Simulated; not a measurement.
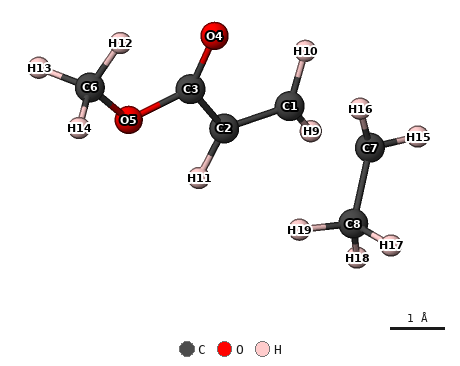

C6H11O2 (multiplicity 2) (coarse preliminary run), before the saddle-point search. The picture is a ball-and-stick view, seen from a free direction.

The reaction that was planned forms C1–C7 (atoms numbered from 1 in input order).

All numbers below come from UKS PBE0-D4/def2-SVP.

Input
```yaml
crystal:
  periodic: [false, false, false]
  atoms:
    - {symbol: C, position_ang: [-0.587296, 0.860303, 1.482910]}
    - {symbol: C, position_ang: [0.546104, 0.204462, 1.021693]}
    - {symbol: C, position_ang: [1.190022, 0.646461, -0.211917]}
    - {symbol: O, position_ang: [0.828208, 1.583997, -0.888935]}
    - {symbol: O, position_ang: [2.246021, -0.132942, -0.518913]}
    - {symbol: C, position_ang: [2.971931, 0.177109, -1.691127]}
    - {symbol: C, position_ang: [-2.262111, 0.042366, 0.322097]}
    - {symbol: C, position_ang: [-2.140381, -1.440587, 0.282275]}
    - {symbol: H, position_ang: [-0.977239, 0.616538, 2.475013]}
    - {symbol: H, position_ang: [-0.767995, 1.875424, 1.116137]}
    - {symbol: H, position_ang: [0.929016, -0.703558, 1.492636]}
    - {symbol: H, position_ang: [2.475914, 0.986044, -2.245236]}
    - {symbol: H, position_ang: [3.990774, 0.486913, -1.411617]}
    - {symbol: H, position_ang: [3.033454, -0.728213, -2.313776]}
    - {symbol: H, position_ang: [-3.087150, 0.469163, 0.904717]}
    - {symbol: H, position_ang: [-2.043894, 0.587908, -0.603023]}
    - {symbol: H, position_ang: [-2.939910, -1.883897, -0.341464]}
    - {symbol: H, position_ang: [-2.224872, -1.890905, 1.283960]}
    - {symbol: H, position_ang: [-1.180496, -1.756786, -0.155428]}
basis:
  gaussian: {orbitals: def2-SVP}
magnetization: {spin_polarized: true, initial_magnetization: 1}
hamiltonian: {xc: pbe0, dispersion: d4}
saddle:
  f_tol: 0.03
  max_steps: 150
  mode_guess:
    - [-0.7627, -0.3725, -0.5287]
    - [0.0000, 0.0000, 0.0000]
    - [0.0000, 0.0000, 0.0000]
    - [0.0000, 0.0000, 0.0000]
    - [0.0000, 0.0000, 0.0000]
    - [0.0000, 0.0000, 0.0000]
    - [0.7627, 0.3725, 0.5287]
    - [0.0000, 0.0000, 0.0000]
    - [0.0000, 0.0000, 0.0000]
    - [0.0000, 0.0000, 0.0000]
    - [0.0000, 0.0000, 0.0000]
    - [0.0000, 0.0000, 0.0000]
    - [0.0000, 0.0000, 0.0000]
    - [0.0000, 0.0000, 0.0000]
    - [0.0000, 0.0000, 0.0000]
    - [0.0000, 0.0000, 0.0000]
    - [0.0000, 0.0000, 0.0000]
    - [0.0000, 0.0000, 0.0000]
    - [0.0000, 0.0000, 0.0000]
```

Q: Where does the saddle-point search end?

A: The largest move after the best rigid fit is that of H13, 0.95 Å. Largest moves by element: H 0.95 Å, C 0.21 Å, O 0.11 Å. Near-neighbour distances that change, for instance: C1–C7 2.196 → 2.489 Å, C1–C2 1.388 → 1.350 Å, C2–C3 1.460 → 1.470 Å, C7–C8 1.488 → 1.482 Å. Bond angles that change, for instance: H15–C7–H16 113.9° → 116.3°, C8–C7–H15 117.6° → 120.0°, C2–C1–H9 119.2° → 121.3°. Among other motions, groups turn about O5–C6 by about 55°. The search converged after 51 steps with a largest force component of 0.006 eV/Å and a curvature of −1.53 eV/Å² along the mode that it followed.

Final geometry:

```xyz
19

C    -0.4060    0.8295    1.5735
C     0.6338    0.1417    1.0553
C     1.2720    0.6050   -0.1856
O     0.9230    1.5584   -0.8424
O     2.3075   -0.1784   -0.5291
C     2.9838    0.1865   -1.7154
C    -2.4066    0.0786    0.2968
C    -2.2796   -1.3963    0.2317
H    -0.8724    0.5303    2.5142
H    -0.6702    1.8019    1.1524
H     1.0005   -0.7887    1.4945
H     2.3026    0.1685   -2.5801
H     3.4040    1.2007   -1.6348
H     3.7884   -0.5461   -1.8522
H    -3.1419    0.5355    0.9658
H    -2.0865    0.6824   -0.5567
H    -3.0492   -1.8396   -0.4313
H    -2.4014   -1.8696    1.2188
H    -1.3018   -1.7005   -0.1755
```

The end point in the same view:

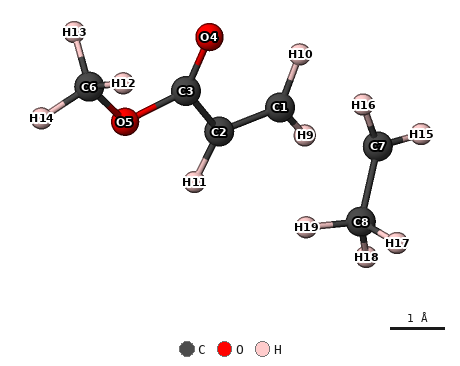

Cost: the run behind this (19 atoms in its input) took 8.6 min of wall time on one NVIDIA H100 GPU, with 4 threads (processor not recorded). The GPU was shared, so the time is rough. The program was a development build.
